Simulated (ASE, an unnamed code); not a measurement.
## Relaxing h-BN/fluorographene heterobilayer (74 atoms)

Aim: bring h-BN/fluorographene heterobilayer (74 atoms) to a nearby minimum of the energy and see what moves.

Calculated with the unnamed code; Kohn-Sham DFT, PBE+D4, PAW (set soft_2), plane waves.

## (1) Starting point

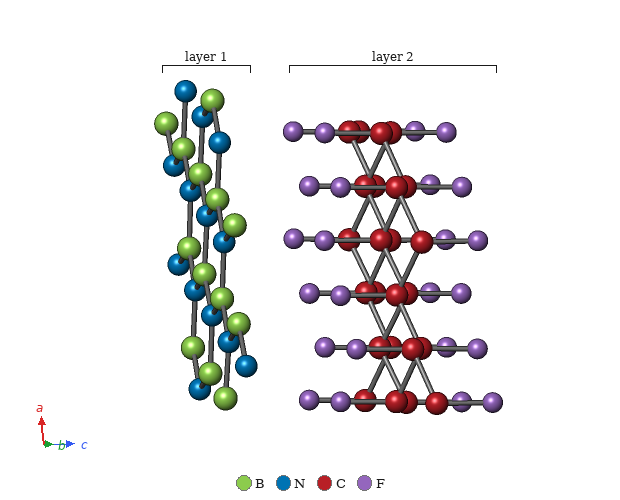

Start, viewed from the side, with the c axis across the page; boron green, nitrogen blue, carbon red, fluorine purple.

The cell holds 74 atoms: 13 B, 13 N, 24 C and 24 F. Cell: a = 9.018 Å, b = 9.017 Å, c = 22.150 Å, α = 90.0°, β = 90.0°, γ = 120.0°. It derives from BN and CF. 13 cells of h-BN (a = 2.504 Å, strained -0.12 %) and 12 cells of fluorographene (a = 2.6 Å, +0.12 %) on one hexagonal cell, twist 16.10 deg; facing planes 2.91 Å apart; 16 Å of vacuum; displaced by a Gaussian of 0.01 Å. Regions: layer 1, 26 atoms (13 B and 13 N); layer 2, 48 atoms (24 C and 24 F). Vacuum lies along c.

## (2) Single point at the start

A single point comes first, to see the forces before anything moves.

File input.yaml:

```yaml
crystal:
  lattice:
    - [9.0175, 0.0, 0.0]
    - [-4.50875, 7.80938, 0.0]
    - [0.0, 0.0, 22.15]
  atoms:
    - { symbol: B, position: [0.25813, 0.89916, 0.36088] }
    - { symbol: "N", position: [0.2019, 0.71869, 0.36073] }
    - { symbol: B, position: [0.33484, 0.66657, 0.36129] }
    - { symbol: "N", position: [0.28232, 0.48672, 0.36123] }
    [... 64 atom lines left out ...]
    - { symbol: F, position: [0.34422, 0.6778, 0.49255] }
    - { symbol: F, position: [0.34932, 0.51487, 0.63805] }
    - { symbol: C, position: [0.34916, 0.18318, 0.55546] }
    - { symbol: C, position: [0.34781, 0.01388, 0.57684] }
    - { symbol: F, position: [0.34726, 0.1792, 0.49289] }
    - { symbol: F, position: [0.34773, 0.01284, 0.6386] }
kpoints:
  mp_grid: { grid: [2, 2, 1] }
hamiltonian:
  xc: pbe
  dispersion: d4
scf:
  occupations: { method: gaussian, width: 0.025 }
output:
  forces: true
  populations: intrinsic
  dos:
    method: { smearing: { sigma: 0.08 } }
    de: 0.1
    projected:
      site_lists:
        B: [B]
        C: [C]
        F: [F]
        "N": ["N"]
        layer_1: [0, 1, 2, 3, 4, 5, 6, 7, 8, 9, 10, 11, 12, 13, 14, 15, 16, 17, 18, 19, 20, 21, 22, 23, 24, 25]
        layer_2: [26, 27, 28, 29, 30, 31, 32, 33, 34, 35, 36, 37, 38, 39, 40, 41, 42, 43, 44, 45, 46, 47, 48, 49, 50, 51, 52, 53, 54, 55, 56, 57, 58, 59, 60, 61, 62, 63, 64, 65, 66, 67, 68, 69, 70, 71, 72, 73]
  eigenvalues: true
```

Run with:

```sh
$ dft run input.yaml --threads 8 --pin off --max-ram 15872MiB --backend cpu --events-out ev --progress --plain --runs-dir out
```

Wall time 11 s (8 threads of AMD EPYC 9R45, shared host); peak memory 7 GiB.

Numbers from this run:

```yaml
free_energy: -32454.3370 eV
free_energy_per_atom: -438.5721 eV/atom
scf_cycles: 9
r_m_s_force_component: 0.3996 eV/Å
longest_force: 2.021 eV/Å
fermi_energy: -0.4607 eV
spacing_of_highest_filled_and_lowest_empty_level: 1.485 eV
```

The r.m.s. force component of 0.40 eV/Å sets the starting point.

Length of the force by element:

```csv
element,coordination,atoms,mean length of the force (eV/Å),spread,least,most
B,all,13,0.697,0.283,0.197,1.31
C,all,24,0.748,0.305,0.239,1.42
F,all,24,0.320,0.189,0.0919,0.950
N,all,13,0.690,0.474,0.187,2.02
```

## (3) Relaxation

With the cell held, the atoms are moved downhill towards a nearby minimum.

input.yaml, the sections that differ from step 2:

```yaml
output:
  forces: true
relax:
  f_tol: 0.03
  max_steps: 104
# crystal, kpoints, hamiltonian, scf: as in step 2
```

Elapsed: 16 s, on 8 threads; peak memory 6.9 GiB.

Relaxation path:

```
step  energy less that of the first step (eV)  largest force component (eV/Å)
   1                                   0.0000                          2.0181
   2                                  -0.3260                          1.0551
   3                                  -0.4121                          0.0272
   4                                  -0.4121                          0.0277
```

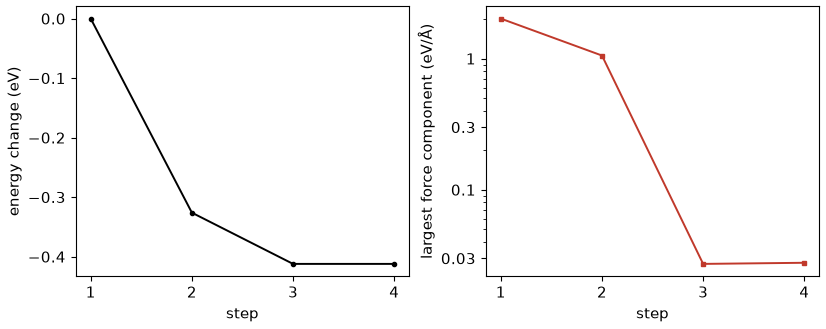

Energy and largest force along the relaxation.

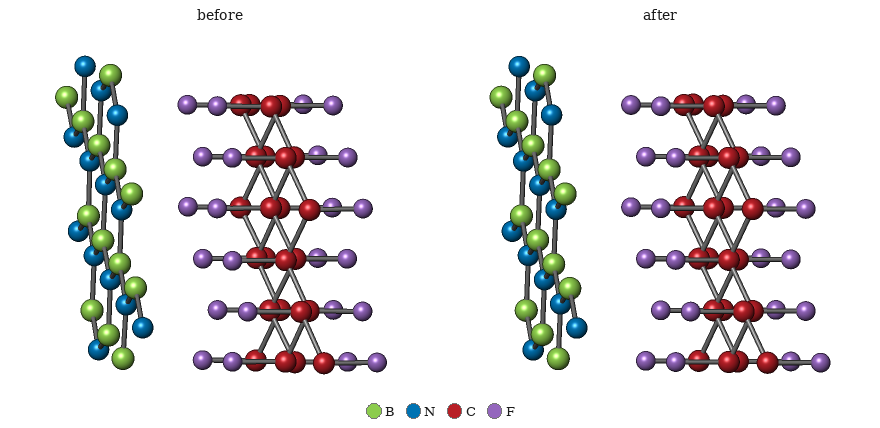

The structure before and after the relaxation, drawn at the same scale.

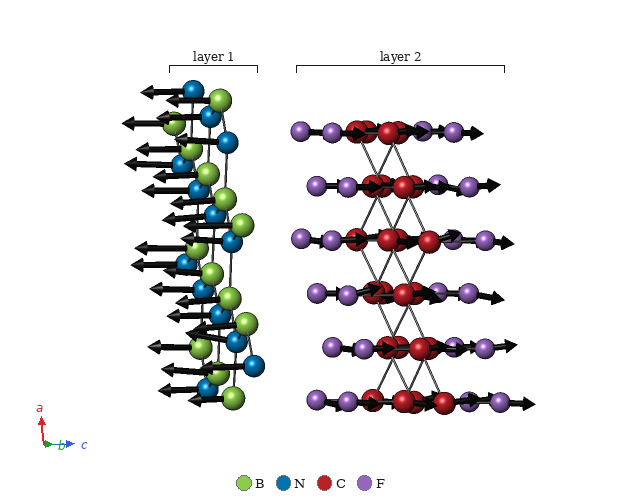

Displacements in the relaxation, exaggerated; the longest in the cell stands for 0.18 Å.

The atoms that moved most (Å):

```csv
atom,dx,dy,dz,length
B15,0.001,-0.001,-0.180,0.180
B5,0.005,-0.012,-0.166,0.167
N22,0.011,-0.008,-0.164,0.165
N18,0.002,-0.003,-0.163,0.163
B25,0.012,0.006,-0.162,0.162
N16,0.001,-0.004,-0.159,0.159
N20,-0.008,0.007,-0.157,0.158
B3,-0.015,0.003,-0.155,0.156
```

The relaxation changed the energy by -5.57 meV/atom, and atoms moved by 0.11 Å r.m.s., 0.18 Å at most.

## (4) Distances and neighbours after relaxation

Bonds before and after, by the cutoffs listed below:

| pair | bonds before | bonds after | mean before (Å) | mean after (Å) | spread before (Å) | spread after (Å) |
| --- | --- | --- | --- | --- | --- | --- |
| C-C | 36 | 36 | 1.580 | 1.581 | 0.016 | 0.000 |
| C-F | 24 | 24 | 1.375 | 1.371 | 0.012 | 0.000 |
| B-N | 39 | 39 | 1.444 | 1.444 | 0.014 | 0.000 |

Normalised to the volume that the atoms fill. g(r), total and by pair (bins of 0.2 Å):

| r (Å) | total | C-C | C-F | C-B | C-N | F-F | F-B |
| --- | --- | --- | --- | --- | --- | --- | --- |
| 1.30 | 1.09 | 0.00 | 5.20 | 0.00 | 0.00 | 0.00 | 0.00 |
| 1.50 | 2.90 | 11.85 | 0.00 | 0.00 | 0.00 | 0.00 | 0.00 |
| 1.70 | 0.00 | 0.00 | 0.00 | 0.00 | 0.00 | 0.00 | 0.00 |
| 1.90 | 0.00 | 0.00 | 0.00 | 0.00 | 0.00 | 0.00 | 0.00 |
| 2.10 | 0.00 | 0.00 | 0.00 | 0.00 | 0.00 | 0.00 | 0.00 |
| 2.30 | 1.09 | 0.00 | 5.20 | 0.00 | 0.00 | 0.00 | 0.00 |
| 2.50 | 1.05 | 0.00 | 0.00 | 0.00 | 0.00 | 0.00 | 0.00 |
| 2.70 | 1.79 | 8.55 | 0.00 | 0.00 | 0.00 | 8.55 | 0.00 |
| 2.90 | 1.85 | 0.00 | 6.85 | 0.00 | 0.00 | 0.00 | 0.00 |
| 3.10 | 0.35 | 3.21 | 0.00 | 0.00 | 0.00 | 0.00 | 0.08 |
| 3.30 | 0.16 | 0.00 | 0.00 | 0.00 | 0.00 | 0.00 | 0.70 |
| 3.50 | 0.86 | 0.00 | 2.37 | 0.00 | 0.00 | 2.30 | 0.50 |
| 3.70 | 0.18 | 0.00 | 0.00 | 0.00 | 0.00 | 0.00 | 0.77 |
| 3.90 | 0.53 | 0.00 | 0.00 | 0.00 | 0.00 | 0.00 | 0.30 |
| 4.10 | 0.56 | 3.62 | 0.00 | 0.00 | 0.00 | 0.00 | 0.77 |
| 4.30 | 1.09 | 0.00 | 3.07 | 0.00 | 0.00 | 0.00 | 0.36 |
| 4.50 | 0.95 | 2.87 | 0.00 | 0.25 | 0.25 | 4.37 | 0.56 |
| 4.70 | 0.71 | 0.00 | 2.63 | 0.41 | 0.41 | 0.00 | 0.28 |
| 4.90 | 0.23 | 0.00 | 0.00 | 0.47 | 0.47 | 0.00 | 0.53 |
| 5.10 | 0.76 | 0.00 | 0.00 | 0.69 | 0.69 | 2.23 | 0.44 |
| 5.30 | 1.38 | 2.15 | 2.04 | 0.78 | 0.78 | 2.15 | 0.32 |
| 5.50 | 0.53 | 2.00 | 0.00 | 0.89 | 0.89 | 0.00 | 0.52 |
| 5.70 | 0.67 | 0.00 | 1.79 | 0.60 | 0.60 | 0.00 | 0.23 |
| 5.90 | 0.28 | 0.00 | 0.00 | 0.80 | 0.80 | 0.00 | 0.43 |
| 6.10 | 0.31 | 0.81 | 0.00 | 0.61 | 0.67 | 0.00 | 0.37 |
| 6.30 | 0.71 | 0.00 | 0.74 | 0.74 | 0.68 | 1.47 | 0.32 |
| 6.50 | 0.44 | 1.36 | 0.00 | 0.62 | 0.62 | 0.00 | 0.68 |
| 6.70 | 0.57 | 0.00 | 0.00 | 0.57 | 0.57 | 0.00 | 0.59 |

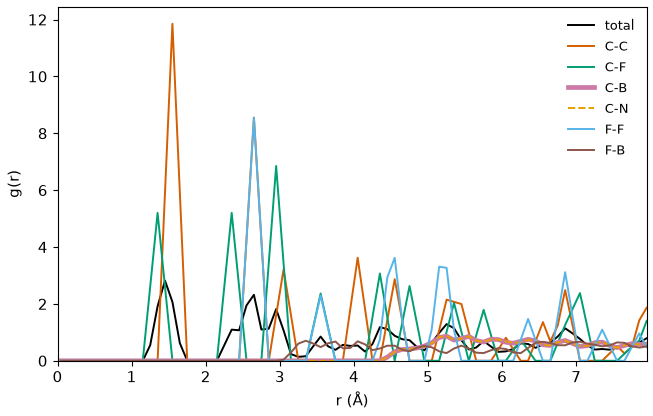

Pair distribution functions, lightly smoothed.

Bonds by pair of elements; cutoffs follow the first minimum of g(r), held within bounds set by covalent radii, and pairs that aren't listed don't count as bonded:

```csv
pair A-B,cutoff (Å),bonds,mean length (Å),spread (Å),shortest (Å),B about A,A about B
C-C,1.85,36,1.58,0,1.58,3,3
C-F,1.62,24,1.37,0,1.37,1,1
B-N,1.82,39,1.44,0,1.44,3,3
```

How many atoms have how many bonded neighbours:

```csv
element,mean,1,3,4
B,3,0,13,0
C,4,0,0,24
F,1,24,0,0
N,3,0,13,0
```

Bond angles (no mean is given where the spread exceeds 20°):

```
angle  count  mean (°)  spread (°)
C-C-C     72       111           0
C-C-F     72       108           0
B-N-B     39       120           0
N-B-N     39       120           0
```

By these cutoffs all B atoms have 3, all C atoms have 4, all F atoms have 1 and all N atoms have 3 bonded neighbours.

## (5) Single point at the relaxed geometry

The electronic structure is read at the final geometry, in a run of its own.

File input.yaml:

```yaml
crystal:
  lattice:
    - [9.0175, 0.0, 0.0]
    - [-4.50875, 7.80938, 0.0]
    - [0.0, 0.0, 22.15]
  atoms:
    - { symbol: B, position: [0.25642, 0.89771, 0.35429] }
    - { symbol: "N", position: [0.20515, 0.71822, 0.35434] }
    - { symbol: B, position: [0.33335, 0.66695, 0.35428] }
    - { symbol: "N", position: [0.28206, 0.48748, 0.35431] }
    [... 64 atom lines left out ...]
    - { symbol: F, position: [0.34709, 0.68033, 0.49637] }
    - { symbol: F, position: [0.34705, 0.51357, 0.64236] }
    - { symbol: C, position: [0.34703, 0.18025, 0.55822] }
    - { symbol: C, position: [0.34704, 0.01359, 0.58045] }
    - { symbol: F, position: [0.34719, 0.18031, 0.49633] }
    - { symbol: F, position: [0.34714, 0.01357, 0.64235] }
kpoints:
  mp_grid: { grid: [2, 2, 1] }
hamiltonian:
  xc: pbe
  dispersion: d4
scf:
  occupations: { method: gaussian, width: 0.025 }
output:
  forces: true
  populations: true
  dos:
    method: { smearing: { sigma: 0.15 } }
    de: 0.1
    projected:
      site_lists:
        B: [B]
        C: [C]
        F: [F]
        "N": ["N"]
        layer_1: [0, 1, 2, 3, 4, 5, 6, 7, 8, 9, 10, 11, 12, 13, 14, 15, 16, 17, 18, 19, 20, 21, 22, 23, 24, 25]
        layer_2: [26, 27, 28, 29, 30, 31, 32, 33, 34, 35, 36, 37, 38, 39, 40, 41, 42, 43, 44, 45, 46, 47, 48, 49, 50, 51, 52, 53, 54, 55, 56, 57, 58, 59, 60, 61, 62, 63, 64, 65, 66, 67, 68, 69, 70, 71, 72, 73]
  eigenvalues: true
  write_density: true
  write_potential: true
  volumetric_format: npy
  elf: true
```

The job ended after 11 s (8 threads; peak memory 7 GiB; 85 s of CPU time).

The program notes that the exchange-correlation potential is rough where the density is thin.

Read from the output:

```
free energy                                      : -32454.7491 eV
free energy per atom                             : -438.5777 eV/atom
SCF cycles                                       : 9
r.m.s. force component                           : 0.00711 eV/Å
longest force                                    : 0.03066 eV/Å
Fermi energy                                     : -0.452 eV
gap (highest filled to lowest empty level) : 1.647 eV
potential in mid-vacuum, over the Fermi level    : 5.317 eV
potential 4.5 Å over the upper face              : 5.31 eV
potential 4.5 Å under the lower face             : 5.325 eV
spilling of the projection                       : 0.007343
```

Löwdin charges by element (they lack the spilled electrons, 0.037 e an atom on average):

```
element  coordination  atoms  mean charge (e)  spread   least    most
      B           all     13            0.415  2.0e-4   0.415   0.416
      C           all     24            0.290  9.0e-4   0.289   0.291
      F           all     24           -0.214  0.0022  -0.216  -0.212
      N           all     13           -0.348       0  -0.348  -0.348
```

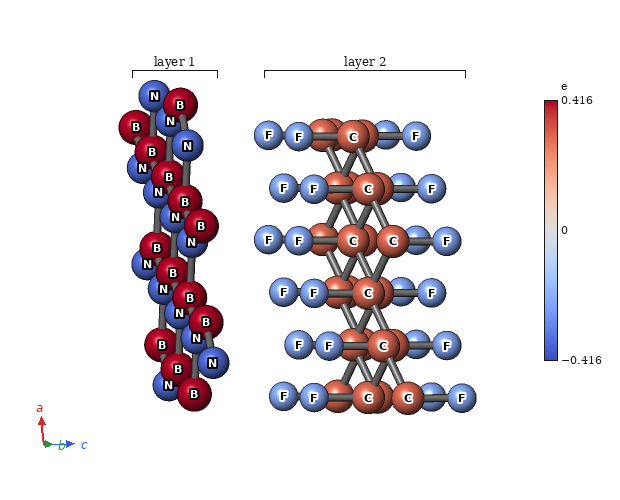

Atoms coloured by Löwdin charge.

By region:

```csv
region,atoms,mean length of the force (eV/Å)
layer 1,26,0.005
layer 2,48,0.013
```

States in the cell by windows of 1 eV, zero at the Fermi level; the larger projections on atomic orbitals stand beside the total:

```csv
from (eV),to (eV),total,layer 2,F p,layer 1,C p,N p,B p
-18,-17,11.4,5.9,0.4,5.4,1.6,0.2,0.9
-17,-16,10.5,6.2,0.5,4.2,2.2,0.2,1.1
-16,-15,15.9,5.5,0.6,10.2,1.9,0.3,3.5
-15,-14,12.0,6.6,0.9,5.3,3.3,0.0,2.1
-14,-13,1.6,1.6,0.2,0.0,0.8,0.0,0.0
-13,-12,9.0,8.9,2.0,0.0,4.4,0.0,0.0
-12,-11,10.2,10.0,5.9,0.0,2.1,0.0,0.0
-11,-10,15.8,15.6,8.1,0.0,6.0,0.0,0.0
-10,-9,31.2,28.0,15.9,3.0,10.6,2.0,0.3
-9,-8,26.5,17.7,9.1,8.7,8.1,5.6,1.6
-8,-7,23.4,16.2,11.0,7.1,4.9,4.6,1.1
-7,-6,38.0,35.1,31.4,2.6,2.5,1.8,0.4
-6,-5,38.9,22.6,20.6,15.9,1.5,10.3,4.3
-5,-4,21.9,13.3,10.0,8.5,2.8,5.5,2.9
-4,-3,25.7,14.4,9.1,11.1,5.1,7.7,3.0
-3,-2,13.1,3.4,1.6,9.6,1.8,7.0,2.6
-2,-1,7.9,0.0,0.0,7.9,0.0,6.6,1.3
-1,0,2.9,0.0,0.0,2.9,0.0,2.7,0.2
0,1,0.5,0.5,0.1,0.0,0.3,0.0,0.0
1,2,3.0,2.9,0.7,0.0,1.9,0.0,0.0
2,3,3.6,3.4,0.7,0.0,2.4,0.0,0.0
3,4,9.9,9.2,1.6,0.0,6.5,0.0,0.0
4,5,12.4,3.6,0.7,7.6,2.7,0.8,6.6
```

Between -26 and -18 eV lie 4 more states.

The stored curve holds about 320 of the 368 electrons; the rest, give or take the few that broadening carries across the Fermi level, lie in deeper levels below its range.

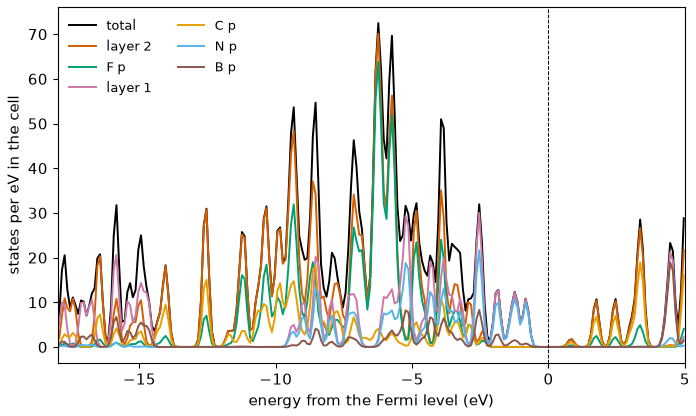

Total and projected density of states, with the broadening of the input.

The levels nearest the highest filled one (over half full), pooled over k-points and spins:

```csv
level less the highest filled one (eV),occupation
-3.0e-4,2
-3.0e-4,2
-3.0e-4,2
-1.0e-4,2
0,2
0,2
1.65,0
2.56,0
2.56,0
2.56,0
2.56,0
2.56,0
```

Planar average of the electrostatic potential energy along the normal, with the Fermi level as zero, after a running mean with a triangular window 4 Å wide at its base:

| height (Å) | potential energy (eV) |
| --- | --- |
| 0.0 | 5.32 |
| 0.9 | 5.32 |
| 1.8 | 5.32 |
| 2.7 | 5.32 |
| 3.5 | 5.33 |
| 4.4 | 5.32 |
| 5.3 | 5.06 |
| 6.2 | 2.01 |
| 7.1 | -3.83 |
| 8.0 | -6.83 |
| 8.9 | -2.47 |
| 9.7 | 1.06 |
| 10.6 | -1.50 |
| 11.4 | -6.54 |
| 12.3 | -11.15 |
| 13.1 | -10.45 |
| 14.0 | -5.35 |
| 14.9 | 0.65 |
| 15.8 | 3.97 |
| 16.7 | 5.24 |
| 17.6 | 5.30 |
| 18.5 | 5.31 |
| 19.3 | 5.31 |
| 20.2 | 5.31 |
| 21.1 | 5.31 |
| 22.0 | 5.32 |

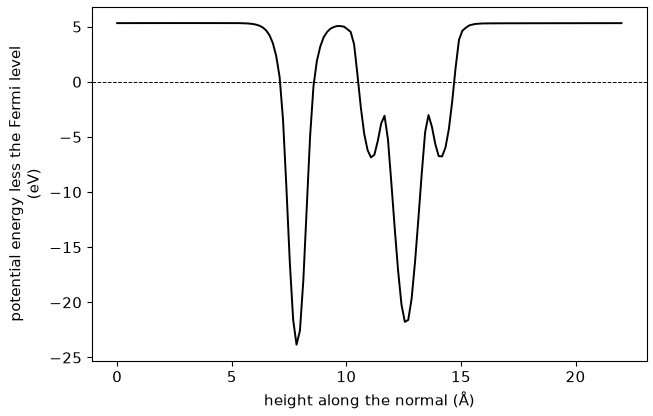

Planar average of the electrostatic potential energy; the dashed line is the Fermi level.

Mean Löwdin charges: B +0.42, C +0.29, F -0.21, N -0.35 e (they miss 0.73 % of the electrons, so they add up to more than the cell's charge). Charges this small depend on the projection, at times even in sign. The largest share in the top eV of filled states is N p (88 % of the projected weight), and in the lowest eV of empty states C p (65 % of the projected weight). The potential stands 6.13 eV above the highest filled level over the upper face and 6.15 eV under the lower one, a reading of the ionisation potential at this level on the run's k-points.

## (6) Outcome

```yaml
energy_change_in_the_relaxation: -5.569 meV/atom
r_m_s_displacement: 0.113 Å
largest_displacement: 0.18 Å
free_energy_per_atom: -438.5777 eV/atom
r_m_s_force_component: 0.00711 eV/Å
spacing_of_highest_filled_and_lowest_empty_level: 1.647 eV
potential_in_mid_vacuum_over_the_fermi_level: 5.317 eV
wall_time_of_the_3_dft_runs: 38 s
```

What this shows: Relaxation lowers the energy by 5.57 meV/atom and moves atoms by 0.11 Å r.m.s.; the r.m.s. force component goes from 0.40 to 0.0071 eV/Å, and the gap from 1.49 to 1.65 eV. By the final cutoffs no bond was broken or made. First to last step the energy falls by 0.412 eV; the largest move, 0.18 Å, is that of B15. The C-F bonds go from 1.375 Å (spread 0.012) to 1.371 Å (spread 0.000). Counting bonds as in the table, all B atoms have 3, all C atoms have 4, all F atoms have 1 and all N atoms have 3 bonded neighbours. The highest filled and lowest empty levels differ by 1.65 eV on the run's k-points; the mesh holds the band edges only if they fold onto it, so the gap at this level can be narrower or closed, while semilocal functionals tend to narrow gaps against experiment. The potential stands 6.13 eV above the highest filled level over the upper face and 6.15 eV under the lower one, a reading of the ionisation potential at this level on the run's k-points.

[Logs are printed without paths, hosts, clocks, repeated set-up lines and the standing remarks that a program may print on its own settings, such as how far it seeks lower states.]

[Hosts, paths, dates, database ids (printed as entryN), source tags and the programs' standing remarks are cut or masked in the printed files.]
